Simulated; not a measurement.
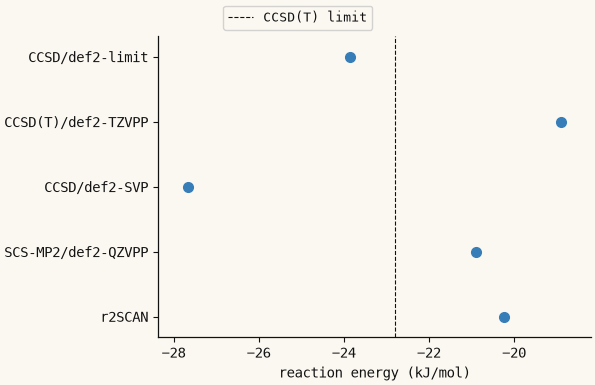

Electronic reaction energy of ZrIF₃ ([F][Zr]([F])([F])[I]) + InH₂Br ([Br][InH2]) → ZrBrF₃ ([F][Zr]([F])([F])[Br]) + InH₂I ([InH2][I]) (SMILES in brackets) at several levels (functionals in def2-TZVPP unless a basis is named), isolated molecules at PBE0-D4 triple-zeta geometries, minima by their frequencies, no zero-point or thermal terms. The line is frozen-core CCSD(T) at the basis limit (MP2 extrapolated from triple and quadruple zeta, plus CCSD(T) less MP2 in a smaller set). The distance of CCSD(T)/def2-TZVPP, CCSD/def2-SVP and SCS-MP2/def2-QZVPP to the limit includes basis error. Core potentials past Kr.

Question: Which level comes closest to the line (CCSD(T) limit), and which misses most?

Answer: Closest CCSD/def2-limit (−23.9 kJ/mol), against −22.8 kJ/mol; farthest CCSD/def2-SVP (−27.7 kJ/mol).

Question: Give the values.

Answer:
| level | kJ/mol | less CCSD(T) limit |
| --- | --- | --- |
| CCSD/def2-limit | −23.9 | −1.1 |
| CCSD(T)/def2-TZVPP | −18.9 | 3.9 |
| CCSD/def2-SVP | −27.7 | −4.9 |
| SCS-MP2/def2-QZVPP | −20.9 | 1.9 |
| r2SCAN | −20.2 | 2.6 |
| CCSD(T) limit | −22.8 | 0.0 |

Known limits of this run: no scalar relativity up to krypton; outer-core shells are correlated without core-valence functions, which makes the correlated values less sure; spin-orbit coupling is left out, and with In and I it can shift these values.
